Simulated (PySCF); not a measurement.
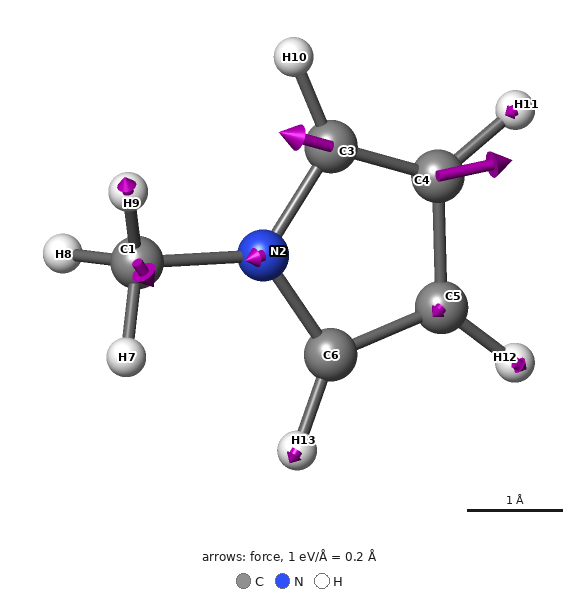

Starting geometry of C5H7N with the computed forces as purple arrows. A ball-and-stick model, seen at a tilt.

The start comes from GFN2-xTB. Its atoms were then displaced at random by about 0.01 Å.

All numbers below come from PBE0-D3(BJ)/def2-SVP geometry optimisation, gas phase in PySCF. 

### What follows when this structure is relaxed?

It isn't relaxed: the largest force vector, on C4, is 4.42 eV/Å. The final displacements follow the starting forces only in part (cosine between the two patterns 0.43). The largest move after the best rigid fit is that of H8, 0.064 Å. By element the largest moves are H 0.064 Å, C 0.045 Å, N 0.024 Å. Some distances before and after: C3–C4 1.318 → 1.379 Å, C1–H9 1.069 → 1.099 Å, C1–N2 1.461 → 1.439 Å, C4–C5 1.399 → 1.421 Å. Among the angles between lasting bonds that change: H8–C1–H9 112.0° → 108.6°, C5–C4–H11 124.1° → 127.0°, C3–C4–C5 109.4° → 107.1°. After 8 geometry steps the energy has fallen by 4.30 kcal/mol. The run took 39 s on 1 thread of Arm Neoverse V2, on a shared host.
